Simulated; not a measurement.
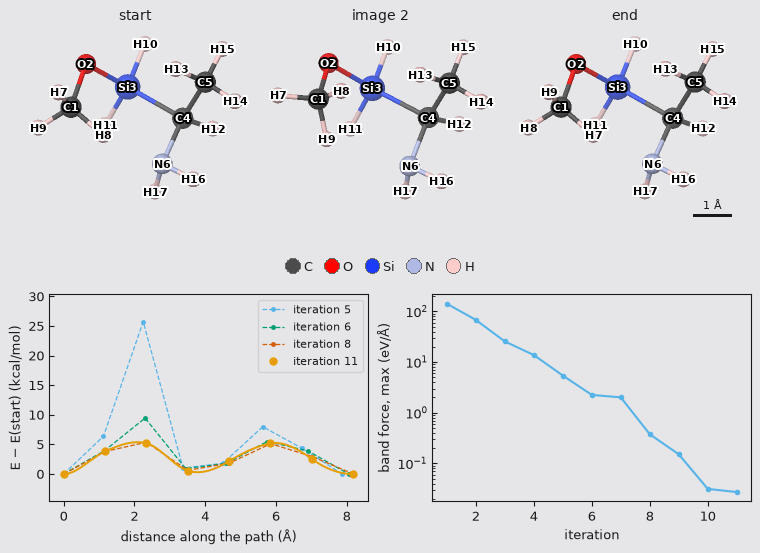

A search for the minimum-energy path of C₃H₁₁NOSi by the nudged elastic band. Images are numbered from 0 (start) to 7 (end). The plot follows the band through its iterations. Style: ball-and-stick. Shown from a free direction.

Level of theory: RKS LDA/STO-3G. Set-up: 6 movable images; no climbing image; force threshold 0.03 eV/Å; iteration limit 60; starting path through a guess of the saddle point.

How did the profile develop, and is the result final?

The run is converged, with reservations. The band converged in 11 iterations. The largest component of the band force went from 140 to 0.027 eV/Å. No image climbed, so unless symmetry puts the highest image on the saddle point, the true maximum along this path can be higher. The first iteration put the highest image at 1175.38 kcal/mol. The two ends have the same energy, and the highest point, image 2, lies 5.20 kcal/mol above the start. The profile has 2 maxima (images 2, 5) with a dip at image 3 (+0.57 kcal/mol), so the process runs in steps.

Limits of the set-up: STO-3G is a minimal basis, so the numbers are rough.

The LDA/STO-3G path search behind this (17 atoms in its input) needed 5.7 min (wall time) on one thread of Arm Neoverse N1. Launch command: `dft run input.yaml --threads 1 --pin off --max-ram 2048MiB --backend cpu --events-out ev --progress --plain --runs-dir out`. The host was shared, so the time is rough. The program was a development build.
